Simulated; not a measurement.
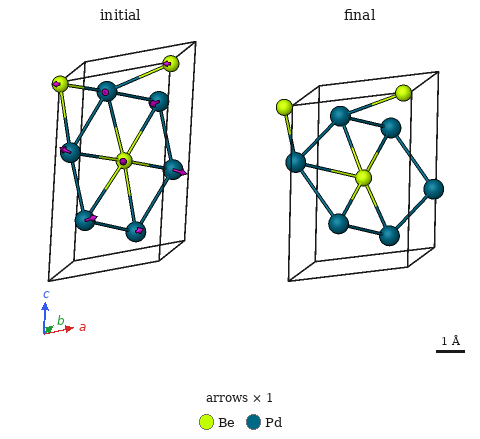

The structure of crystalline BePd3 (a generated structure, set up in P1) (coarse preliminary run) before (left) and after (right) a relaxation, at one scale. The purple arrows give the displacements (the part carried along by the change of the cell is left out), at their true length.

Style: ball-and-stick. Shown: the cell of the calculation, reduced to other axes, slightly off an axis. Lengths and directions refer to the drawn axes.

All numbers below come from an electronic-structure code, DFT PBE, scalar-relativistic, plane waves, PAW.

The input:
```yaml
crystal:
  lattice:
    - [0.0044280928, 3.0781960351, 2.9525012811]
    - [3.0931748733, 3.0699333586, 0.0126907693]
    - [-3.1069785071, 6.1409795816, -2.9415168854]
  atoms:
    - { symbol: Be, position: [-0.0052951873, 0.0033875423, 0.9895759342] }
    - { symbol: Be, position: [0.4707329821, 0.514727047, 0.5005128603] }
    - { symbol: Pd, position: [0.756226478, 0.7518276417, 0.750926635] }
    - { symbol: Pd, position: [0.2493706775, 0.248120306, 0.2543638197] }
    - { symbol: Pd, position: [0.397084173, 0.3547169856, 0.8806309003] }
    - { symbol: Pd, position: [0.8605515612, 0.8857584593, 0.381094164] }
    - { symbol: Pd, position: [0.1403640221, 0.1044557273, 0.6223258848] }
    - { symbol: Pd, position: [0.6309652933, 0.6370062908, 0.1205698018] }
basis:
  ecutwfc: 420
kpoints:
  mp_grid: { grid: [6, 6, 6] }
hamiltonian:
  xc: pbe
scf:
  occupations: { method: gaussian, width: 0.2 }
  lower_state_search: "off"
output:
  forces: true
  stress: true
  eigenvalues: true
relax:
  adjacent_minimum: "off"
  f_tol: 0.025
  max_steps: 60
  cell: { stress_tol: 0.25 }
```

Launched with:
```bash
dft run input.yaml --threads 1 --pin off --max-ram 2560MiB --backend cpu --events-out ev --progress --plain --runs-dir out
```

**Summarise the run.**

The run was cut off at its time limit before the relaxation converged, so the last structure is only a point on the way. Pd6 moves most relative to the cell: 0.59 Å roughly along [3 −1 −1]. Largest moves by element: Pd 0.59 Å, Be 0.42 Å. The volume changes by −1.3 %, with a 4.264 → 4.544 Å (+6.6 %), b 4.265 → 4.419 Å (+3.6 %), c 7.335 → 6.494 Å (−11.5 %), α 75.2° → 74.1°, β 75.8° → 80.6°, γ 61.5° → 62.0°. Some distances before and after: Pd6–Pd7 3.167 → 4.502 Å, Pd3–Pd4 4.236 → 3.013 Å, Be2–Pd7 2.617 → 3.549 Å, Be2–Pd3 3.147 → 2.336 Å. Bond angles that change, for instance: Pd6–Be2–Pd7 71.0° → 102.5°, Pd5–Be2–Pd6 105.9° → 129.6°, Pd7–Be2–Pd7 107.9° → 127.7°. The space group stays P1 (No. 1). After 5 geometry steps the energy has fallen by 0.674 eV per cell of the calculation. Largest force component: 0.77 eV/Å at the start, 0.59 eV/Å at the end. Pressure: 0.41 GPa at the start and 1.98 GPa at the end. Cost: 9.7 min on 1 thread of Arm Neoverse V1, with other jobs on the host, peak memory 0.81 GiB.
